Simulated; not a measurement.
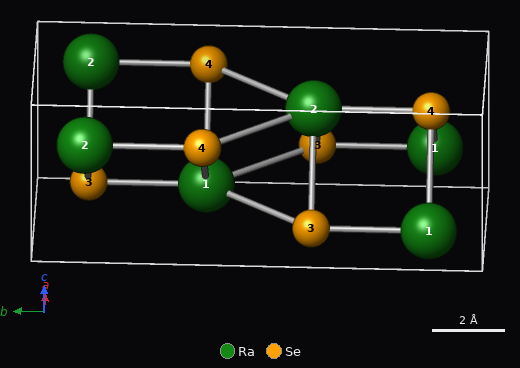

Solid RaSe (built on the CrB type) (coarse preliminary run), before the relaxation. Style: ball-and-stick. Shown: the conventional cell (2 times the calculation's cell), from a free direction. Lengths and directions refer to the drawn axes.

Case: volume 35.095 Å^3/atom.

Computed with DFT PBEsol, scalar-relativistic, plane waves, PAW.

Input file:
```yaml
crystal:
  lattice:
    - [2.1605764342, -6.2877727771, 0.0]
    - [2.1605764342, 6.2877727771, 0.0]
    - [0.0, 0.0, 5.1666715116]
  atoms:
    - { symbol: Ra, position: [0.8811198389, 0.1188801611, 0.25] }
    - { symbol: Ra, position: [0.1188801611, 0.8811198389, 0.75] }
    - { symbol: Se, position: [0.6204515519, 0.3795484481, 0.25] }
    - { symbol: Se, position: [0.3795484481, 0.6204515519, 0.75] }
basis:
  ecutwfc: 600
  ecutrho_ratio: 5
kpoints:
  mp_grid: { grid: [4, 4, 4] }
hamiltonian:
  xc: pbesol
scf:
  occupations: { method: gaussian, width: 0.05 }
output:
  forces: true
  stress: true
  eigenvalues: true
relax:
  f_tol: 0.01
  max_steps: 40
  cell: { stress_tol: 0.1, fix: [volume] }
```

Launched with:
```bash
dft run input.yaml --threads 4 --pin off --max-ram 4096MiB --backend cpu --events-out ev --progress --plain --runs-dir out
```

**What does the optimiser find from here?**

The largest moves relative to the cell, 0.017 Å, are those of Se3 and Se4. Se4 goes along −b. Largest moves by element: Se 0.017 Å, Ra 0.010 Å. The drawn cell changes at constant volume: a 4.321 → 4.304 Å (−0.4 %), b 12.576 → 12.503 Å (−0.6 %), c 5.167 → 5.218 Å (+1.0 %). Some distances before and after: Ra1–Se3 3.705 → 3.664 Å, Ra1–Se4 3.368 → 3.382 Å, Ra1–Se3 (another image) 3.278 → 3.286 Å. The space group stays Cmcm (No. 63). After 2 accepted moves (3 points after the start) the energy has fallen by 0.5 meV per atom. Largest force component: 0.038 eV/Å at the start, 0.0049 eV/Å at the end. Pressure: 0.14 GPa at the start and −0.03 GPa at the end. At 1 point the geometry stayed and the basis and grid were re-selected for the new cell (energy shift of less than 0.05 meV per atom at most each time). The run took of the order of 2.3 core-minutes on a shared host.

Final geometry:

```xyz
4
Lattice="2.1518 -6.2513 0.0000 2.1518 6.2513 0.0000 0.0000 0.0000 5.2179" Properties=species:S:1:pos:R:3 pbc="T T T"
Ra    2.1518   -4.7750    1.3045
Ra    2.1518    4.7750    3.9134
Se    2.1518   -1.4889    1.3045
Se    2.1518    1.4889    3.9134
```

After the run, drawn alike:

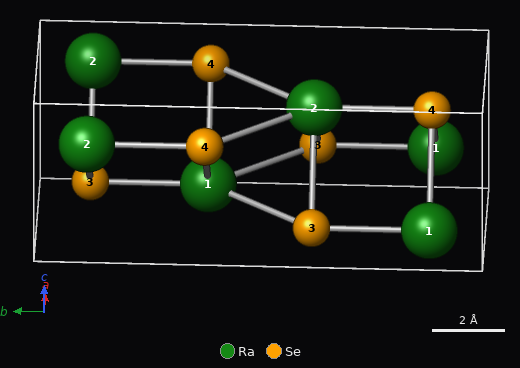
